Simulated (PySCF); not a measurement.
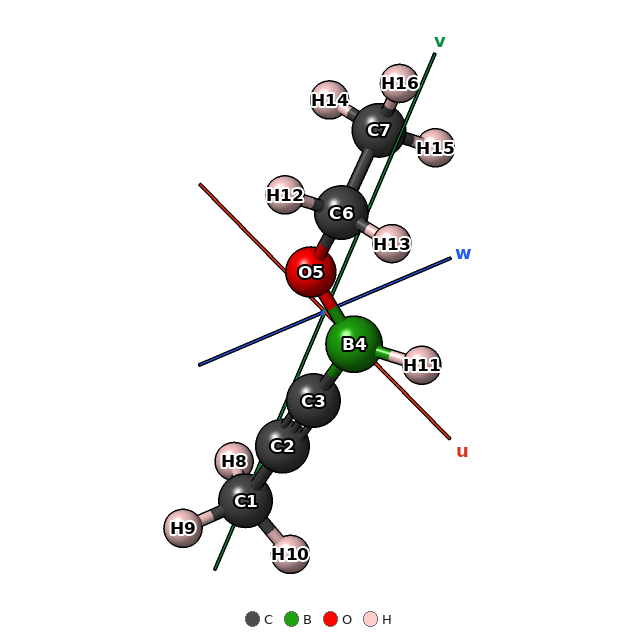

The lines u, v and w are the principal axes of the static dipole polarisability. The computed structure is the end point of a GFN2-xTB optimisation. No frequency run is at hand to confirm it as a minimum. Level of theory: ωB97X-D/def2-SVPD (PySCF 2.14.0).

> Along which axis is the molecule most polarisable, and along which least?

Most along v (nearly parallel to the O5–C6 bond), least along w.

> Give the three principal values.

u 65.4, v 116.7, w 61.0 bohr³; mean 81.0, anisotropy 53.7 bohr³.

The geometry is semi-empirical. Around B such bond lengths and angles can be off by a tenth of an ångström or more and by several degrees, and values that hang on the shape move with them.

Run time: the TDDFT wB97X-D/def2-SVPD run behind this (16 atoms in its input) needed 43 s of wall time on one thread of Arm Neoverse V2, with a peak memory of 0.93 GiB. The host was shared with other jobs, which can slow a run.
